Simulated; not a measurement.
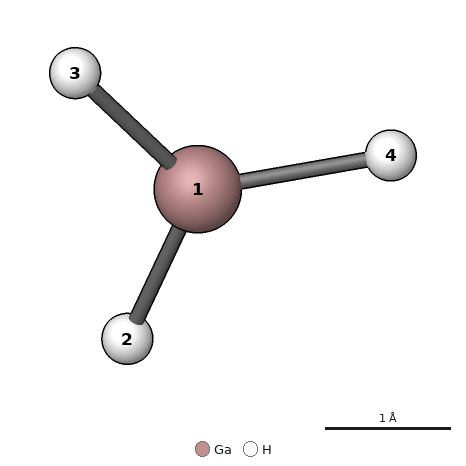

Orthographic view with a scale bar. The geometry was computed by an optimisation with PBE0-D4/def2-TZVP.

Give an XYZ file in the frame of the picture: x to the right, y up, z towards the viewer, origin at the mean of the atomic positions.

```xyz
4
GaH3
Ga   0.00   0.00   0.00
H   -0.56  -1.20  -0.84
H   -0.98   0.93   0.80
H    1.54   0.27   0.04
```

The PBE0-D4/def2-TZVP relaxation behind this (4 atoms in its input) needed 1.4 s on 4 threads (processor not recorded). The program was a development build.
